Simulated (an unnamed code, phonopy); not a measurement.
# Quasi-harmonic thermodynamics of SiBi (hypothetical, Fm-3m), part 2 of 4

Wanted: α(T), C_P(T) and B(T) of SiBi (hypothetical) in the quasi-harmonic approximation. The crystal structure is hypothetical: it was made by swapping elements on a known structure type.

unnamed code; DFT PBEsol, scalar-relativistic, plane waves, PAW.

So far. Step 2 (A first coarse run): The start is under -3.0 GPa at this level and looks like a metal on this mesh. Step 4 (Tight relaxation): The residual pressure is -1.1e-4 GPa, small enough for phonons.

### 5. The quasi-harmonic study, pressure 0 GPa, q-mesh 2×2×2

The study relaxes the crystal at several strains, solves the phonons on some of them and minimises the free energy at each temperature (static energy, vibrations, the electrons in a metal, and PV under a set pressure); the q-mesh sets how far the force constants reach.

input.yaml

```yaml
crystal:
  lattice:
    - [0.0, 2.8989496043, 2.8989496043]
    - [2.8989496043, 0.0, 2.8989496043]
    - [2.8989496043, 2.8989496043, 0.0]
  atoms:
    - { symbol: Si, position: [0.0, 0.0, 0.0] }
    - { symbol: Bi, position: [0.5, 0.5, 0.5] }
kpoints:
  mp_grid: { grid: [12, 12, 12] }
hamiltonian:
  xc: pbesol
scf:
  occupations: { method: methfessel_paxton, width: 0.2 }
output:
  eigenvalues: true
phonons:
  method: dfpt
  qmesh: [2, 2, 2]
  temperatures: { t_max: 800.0, t_step: 50 }
  thermal_expansion: {}
```

The run is started by

```sh
$ dft run input.yaml --threads 4 --pin off --max-ram 8192MiB --backend cpu --events-out ev --progress --plain --runs-dir out
```

Numbers of over 12 decimals in the logs are rounded to 6 here.

Output:

```text
[...]
Crystal: 2 atoms, lattice volume = 48.725 Å³
Basis set: ecut = 487.2 eV, 1243 PW (Γ), exchange–correlation on 60×60×60 points (8 copies of the dense FFT grid, shifted against one another)
Bands: 14, of which v1, the nominal top of the filled ones, is band 10 counted from 1 (9 counted from 0)
Symmetry: 48 space group operations
[...]
k-points: 72 of 1728
[...]
SCF iter   1: F=—  HF=-12862.745790 eV  |F-HF|=—  |Δ(HF+E_count)|=         —  Δρ=2.33e-3  dr2=4.07e-3  ethr=1.77e-3  ⟨swp⟩=5.4  Hψ=5594  notcnv=0
[...]
SCF iter   9: F=-12862.743801 eV  HF=-12862.743801 eV  |F-HF|=1.09e-11  |Δ(HF+E_count)|=  1.82e-10  S|Δr|=    0.00e0  Δρ=1.09e-7  dr2=6.39e-12  ethr=1.00e-12  ⟨swp⟩=5.4  Hψ=5369  notcnv=0
SCF 1 converged in 9 iterations: F = -12862.743801 eV  dr2 = 6.39e-12
[...]
relax step   1: F+E_penalty+E_count = -12862.74380066 eV  Δ(F+E_penalty+E_count) = +0.000e0 eV  max|allowed force component| = 2.163e-29 eV/Å  Δτ_max = 0.0000 Å  (9 SCF iters, accepted)
SCF converged after 9 iterations
[...]
Free energy (F): -12862.743801 eV
[...]
Internal energy: -12862.743576 eV  (E = F + TS)
E sigma→0 (E₀):  -12862.743744 eV
Entropy (-TS):   -0.000225 eV (-0.113 meV/atom)
Fermi energy:    10.118747 eV
[...]
--- Stress (GPa, compression-positive) ---
       -0.002335       0.000000      -0.000000
       -0.000000      -0.002335      -0.000000
       -0.000000      -0.000000      -0.002335
  P = ⅓ Tr σ = -0.0023 GPa (-0.023 kbar)
--- Band table (eV; the first three rows and the last of 72) ---
  k-point 0: bands = [... 6 lower, 7.3946, 9.4226, 9.4226, 9.4226, 14.9991, 14.9991, 14.9991, 15.5307]
  k-point 1: bands = [... 6 lower, 6.7540, 9.4287, 9.4287, 9.8415, 14.4816, 14.4816, 14.5696, 15.5161]
  k-point 2: bands = [... 6 lower, 5.5390, 9.4587, 9.4587, 10.4040, 13.5346, 13.5346, 13.8102, 15.6786]
  k-point 71: bands = [... 6 lower, 2.9485, 5.3879, 5.3879, 11.4199, 11.6400, 15.7760, 15.7760, 18.6612]
── thermal expansion: 3 new cells, 3 in all ──
thermal expansion: relaxation of cell 2
thermal expansion: relaxation of cell 3
── thermal expansion: 2 new cells, 5 in all ──
thermal expansion: relaxation of cell 4
thermal expansion: lower-state search of cell 4
thermal expansion: electrons of cell 4
thermal expansion: phonons of cell 4
WARN: thermal expansion, phonons of cell 4: eigensolver did not converge (k=1): 1 band(s) unlocked after 20 sweeps at ethr=1.00e-12 eV (lowest unlocked band 13, counted from 0; max residual 2.50e-4 eV among the unlocked bands, 2.50e-4 eV over every band)
thermal expansion: relaxation of cell 5
thermal expansion: electrons of cell 1
thermal expansion: electrons of cell 2
thermal expansion: electrons of cell 3
thermal expansion: electrons of cell 5
thermal expansion: phonons of cell 5
[...]
── thermal expansion: 6 new cells, 11 in all ──
thermal expansion: relaxation of cell 6
thermal expansion: relaxation of cell 7
thermal expansion: relaxation of cell 8
thermal expansion: relaxation of cell 9
thermal expansion: relaxation of cell 10
thermal expansion: relaxation of cell 11
thermal expansion: electrons of cell 6
thermal expansion: electrons of cell 7
thermal expansion: electrons of cell 8
thermal expansion: electrons of cell 9
thermal expansion: electrons of cell 10
thermal expansion: electrons of cell 11
thermal expansion: phonons of cell 6
[...]
thermal expansion: phonons of cell 7
[...]
thermal expansion: phonons of cell 8
[...]
WARN: thermal expansion: eigensolver_not_converged in the phonons of 5 cells: 4, 5, 6, 7, 8
--- Relaxed structure (1 steps of the walk, 1 accepted, 0 SCFs on fresh bases) ---
  F+E_penalty+E_count = -12862.74380066 eV   max|allowed force component| = 2.163e-29 eV/Å
  atoms:
    - { symbol: Si, position: [0.0, 0.0, 0.0] }
    - { symbol: Bi, position: [0.5, 0.5, 0.5] }
--- Thermal expansion: 11 cells in 3 rounds, 0 GPa ---
  no lower state was reached at cell 4; its state was not examined: fill_not_monotonic
  without vibrations: a 4.09966, b 4.09966, c 4.09966 Å, V 48.7225 Å³, B 68.71 GPa
  at 0 K: a 4.10684, b 4.10684, c 4.10684 Å, V 48.9789 Å³, B 67.16 GPa
  zero-point expansion: a +0.175, b +0.175, c +0.175, V +0.526 %
      T/K        a/Å        b/Å        c/Å       V/Å³ | expansion of a, b, c, V (1e-6/K)   | that of V in the mean from 25 °C | C_P, C_V (J/mol K of the cell) | B_T, B_S (GPa)
     0.00    4.10684    4.10684    4.10684    48.9789 |    0.00    0.00    0.00    0.00 |   40.74 |     0.000     0.000 |    67.16    67.16
   100.00    4.10951    4.10951    4.10951    49.0744 |   13.08   13.08   13.08   39.24 |   51.58 |    37.776    37.477 |    65.89    66.41
   200.00    4.11601    4.11601    4.11601    49.3076 |   17.65   17.65   17.65   52.94 |   56.22 |    47.536    46.483 |    63.23    64.66
   298.15    4.12361    4.12361    4.12361    49.5812 |   19.83   19.83   19.83   59.50 |       - |    50.701    48.803 |    60.22    62.56
   350.00    4.12796    4.12796    4.12796    49.7384 |   20.88   20.88   20.88   62.64 |   61.16 |    51.822    49.417 |    58.47    61.32
   450.00    4.13703    4.13703    4.13703    50.0669 |   23.07   23.07   23.07   69.21 |   64.52 |    53.736    50.174 |    54.80    58.69
   550.00    4.14713    4.14713    4.14713    50.4344 |   25.80   25.80   25.80   77.40 |   68.33 |    55.750    50.681 |    50.66    55.73
   650.00    4.15856    4.15856    4.15856    50.8528 |   29.49   29.49   29.49   88.47 |   72.89 |    58.238    51.081 |    45.94    52.38
   750.00    4.17189    4.17189    4.17189    51.3434 |   34.90   34.90   34.90  104.70 |   78.66 |    61.724    51.435 |    40.47    48.57
   800.00    4.17956    4.17956    4.17956    51.6271 |   38.73   38.73   38.73  116.18 |   82.22 |    64.152    51.604 |    37.38    46.46
  the static fit leaves 0.001 meV an atom of the energies and, of the stresses, 0.001 GPa of each cell's largest along a strain (root mean squares over the cells), whose Pulay part it has at -0.008 GPa
  vibrations' free energy: its fit leaves 0.0030 meV an atom at the most
  the electrons' free energy at temperature is in it; its fit leaves 0.0005 meV an atom at the most
  free energies summed between the sampled wave vectors
  estimated error of the fitted expansion in any direction: up to 9.934e-6/K, at 800 K (an estimate, not a bound: it was exceeded on models of known expansion)
  by sums over the sampled wave vectors an expansion of the volume parts by up to 174.56e-6/K
  by a static energy of one degree less an expansion of the volume parts by up to 0.12e-6/K
  the FFT grids of the static calculations differ: 30 × 30 × 30, 32 × 32 × 32
  eigensolver_not_converged in the phonons of 5 cells: 4, 5, 6, 7, 8
```

Wall time 6.1 min (4 threads of Arm Neoverse V1, shared host); peak memory 1.3 GiB.

This step gave:

```yaml
pressure: -0.002335 GPa
volume_expansion_coefficient_at_298_k: 59.50 1e-6/K
c_p_at_298_k: 25.35 J/mol-atom/K
entropy_at_298_k: 42.25 J/mol-atom/K
isothermal_bulk_modulus_at_298_k: 60.22 GPa
grueneisen_parameter_at_298_k: 2.192
volume_at_298_k: 24.79 Å³/atom
principal_linear_expansion_coefficients_at_298_k: 19.83, 19.83, 19.83 1e-6/K
```

Strained cells of the study; zero-point energy where phonons were solved; the pressures are stresses at a fixed cutoff and can carry an offset from the finite basis. Expansion cells, by row:

```csv
cell,|a| (Å),|b| (Å),|c| (Å),V (Å³/atom),E - E_lowest (meV/atom),"pressure, compression positive (GPa)",gap (eV),zero-point energy (meV/atom)
1,4.1,4.1,4.1,24.36,0,-0.011,-,-
2,4.133,4.133,4.133,24.95,2.933,-1.565,-,-
3,4.067,4.067,4.067,23.79,3.041,1.724,-,-
4,4.1,4.1,4.1,24.37,0,-0.026,-,23.87
5,4.121,4.121,4.121,24.74,1.194,-1.018,-,23.05
6,4.144,4.144,4.144,25.16,5.222,-2.054,-,22.12
7,4.166,4.166,4.166,25.56,11.52,-2.955,-,21.23
8,4.188,4.188,4.188,25.97,20.14,-3.787,-,20.32
9,4.059,4.059,4.059,23.65,4.722,2.174,-,-
10,4.08,4.08,4.08,24.01,1.146,1.038,-,-
11,4.221,4.221,4.221,26.6,37.23,-4.916,-,-
```

Quasi-harmonic; a, b, c are the run's own cell vectors. Expansion, by row:

```csv
T (K),a (Å),b (Å),c (Å),alpha (deg),beta (deg),gamma (deg),cell volume (Å³/cell),alpha_a (1e-6/K),alpha_b (1e-6/K),alpha_c (1e-6/K),alpha_V (1e-6/K),C_P (J/mol-atom/K),C_V (J/mol-atom/K),S (J/mol-atom/K),B_T (GPa),B_S (GPa),Grueneisen,extrapolation,fit error (1e-6/K)
0,4.107,4.107,4.107,60,60,60,48.98,0,0,0,0,0,0,0,67.16,67.16,-,0,0
50,4.107,4.107,4.107,60,60,60,49,6.85,6.85,6.85,20.55,11.14,11.12,6.97,66.87,67,1.823,0,0.07
100,4.11,4.11,4.11,60,60,60,49.07,13.08,13.08,13.08,39.24,18.89,18.74,17.43,65.89,66.41,2.039,0,0.08
150,4.113,4.113,4.113,60,60,60,49.18,16.01,16.01,16.01,48.02,22.18,21.85,25.8,64.62,65.6,2.103,0,0.2
200,4.116,4.116,4.116,60,60,60,49.31,17.65,17.65,17.65,52.94,23.77,23.24,32.42,63.23,64.66,2.139,0,0.28
250,4.12,4.12,4.12,60,60,60,49.44,18.84,18.84,18.84,56.51,24.71,23.97,37.84,61.74,63.63,2.167,0,0.3
298.1,4.124,4.124,4.124,60,60,60,49.58,19.83,19.83,19.83,59.5,25.35,24.4,42.25,60.22,62.56,2.192,0,0.26
300,4.124,4.124,4.124,60,60,60,49.59,19.87,19.87,19.87,59.61,25.37,24.41,42.4,60.16,62.51,2.193,0,0.25
350,4.128,4.128,4.128,60,60,60,49.74,20.88,20.88,20.88,62.64,25.91,24.71,46.35,58.47,61.32,2.22,0,0.16
400,4.132,4.132,4.132,60,60,60,49.9,21.93,21.93,21.93,65.79,26.4,24.92,49.85,56.69,60.05,2.249,0,0.08
450,4.137,4.137,4.137,60,60,60,50.07,23.07,23.07,23.07,69.21,26.87,25.09,52.98,54.8,58.69,2.279,0,0.34
500,4.142,4.142,4.142,60,60,60,50.25,24.35,24.35,24.35,73.04,27.35,25.22,55.84,52.79,57.25,2.313,0,0.65
550,4.147,4.147,4.147,60,60,60,50.43,25.8,25.8,25.8,77.4,27.88,25.34,58.47,50.66,55.73,2.35,0,1
600,4.153,4.153,4.153,60,60,60,50.64,27.49,27.49,27.49,82.47,28.45,25.45,60.92,48.38,54.1,2.391,0,1.29
650,4.159,4.159,4.159,60,60,60,50.85,29.49,29.49,29.49,88.47,29.12,25.54,63.22,45.94,52.38,2.437,0,1.3
700,4.165,4.165,4.165,60,60,60,51.09,31.91,31.91,31.91,95.72,29.9,25.63,65.41,43.31,50.54,2.488,0,0.6
750,4.172,4.172,4.172,60,60,60,51.34,34.9,34.9,34.9,104.7,30.86,25.72,67.5,40.47,48.57,2.548,0,2.2
800,4.18,4.18,4.18,60,60,60,51.63,38.73,38.73,38.73,116.2,32.08,25.8,69.53,37.38,46.46,2.616,0,9.93
```

The expansion coefficient by temperature; values in 1e-6/K:

```csv
temperature (K),volume,principal 1
0,0,0
50,20.6,6.85
100,39.2,13.1
150,48.0,16.0
200,52.9,17.6
250,56.5,18.8
298,59.5,19.8
300,59.6,19.9
350,62.6,20.9
400,65.8,21.9
450,69.2,23.1
500,73.0,24.4
550,77.4,25.8
600,82.5,27.5
650,88.5,29.5
700,95.7,31.9
750,105,34.9
800,116,38.7
```

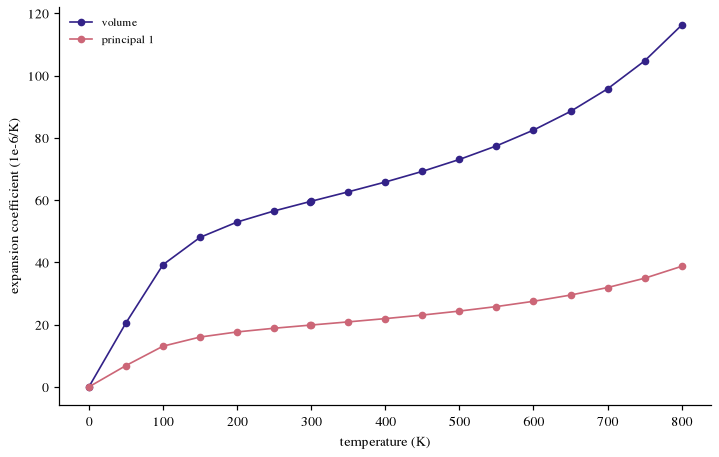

Expansion coefficient, plotted against temperature.

At 298 K the volume expansion is 59.5 × 10⁻⁶/K and B_T is 60.2 GPa. The q-mesh is coarse, so this is a first estimate. The program raised the cutoff to 487.2 eV by itself: with no cutoff typed, the study takes about 1.16 times the default for its relaxations and scales it with the volume for the phonons.

### 6. Free-energy fit, pressure 0 GPa

This step: DFT PBEsol, scalar-relativistic, plane waves, PAW (phonopy 4.10.0).

Numbers from this step:

* volume expansion coefficient at 300 K: 59.56 1e-6/K
* isothermal bulk modulus at 300 K: 60.18 GPa
* C_P at 300 K: 25.46 J/mol-atom/K
* Grüneisen parameter at 300 K: 2.223

Energy (each curve on its own zero) against volume; values in meV/atom:

```csv
volume (Å³/atom),static,F at 0 K,F at 300 K,F at 800 K
24.368,0,1.75,5.86,15.2
24.735,1.19,2.13,4.46,9.7
25.155,5.22,5.23,5.39,5.69
25.558,11.5,10.6,8.56,3.83
25.968,20.1,18.3,13.8,3.63
```

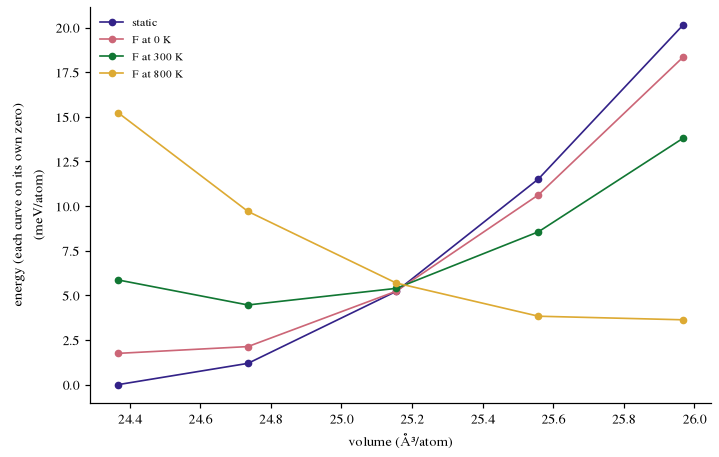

Energy (each curve on its own zero), plotted against volume.

Phonopy-qha, vinet fit of F(V) at each temperature. Qha vinet, by row:

```csv
T (K),fitted volume (Å³/atom),alpha_V (1e-6/K),B_T (GPa),C_P (J/mol-atom/K),Grueneisen
100,24.54,37.54,65.95,18.88,1.965
150,24.59,47.35,64.69,22.34,2.093
200,24.65,52.67,63.29,23.92,2.151
250,24.72,56.38,61.78,24.83,2.19
300,24.79,59.56,60.18,25.46,2.223
350,24.87,62.64,58.47,25.98,2.257
400,24.95,65.84,56.66,26.45,2.292
450,25.03,69.33,54.75,26.92,2.33
500,25.12,73.23,52.72,27.4,2.371
550,25.22,77.67,50.57,27.91,2.415
600,25.32,82.81,48.29,28.49,2.465
650,25.43,88.85,45.87,29.16,2.519
700,25.54,96.05,43.31,29.94,2.581
750,25.67,104.8,40.59,30.88,2.65
```

Volume expansion coefficient against temperature; values in 1e-6/K:

```csv
temperature (K),"phonopy-qha, Vinet",unnamed code's own study
100,37.5,39.2
150,47.4,48.0
200,52.7,52.9
250,56.4,56.5
300,59.6,59.6
350,62.6,62.6
400,65.8,65.8
450,69.3,69.2
500,73.2,73.0
550,77.7,77.4
600,82.8,82.5
650,88.8,88.5
700,96.0,95.7
750,105,105
```

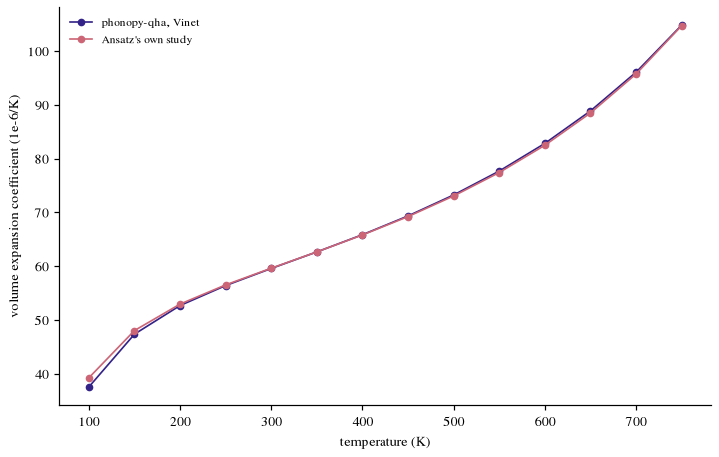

Volume expansion coefficient against temperature.

The fit gives a volume expansion of 59.6 × 10⁻⁶/K at 300 K, against 59.5 at 298 K from the study itself, whose static fit uses more cells.

[end of part 2 of 4]

[Logs are printed without paths, hosts, clocks, repeated set-up lines and the standing remarks that a program may print on its own settings, such as how far it seeks lower states.]

[Hosts, paths, dates, database ids (printed as entryN), source tags and the programs' standing remarks are cut or masked in the printed files.]

[A step with changed settings may run another functional than the one named; its input shows which.]
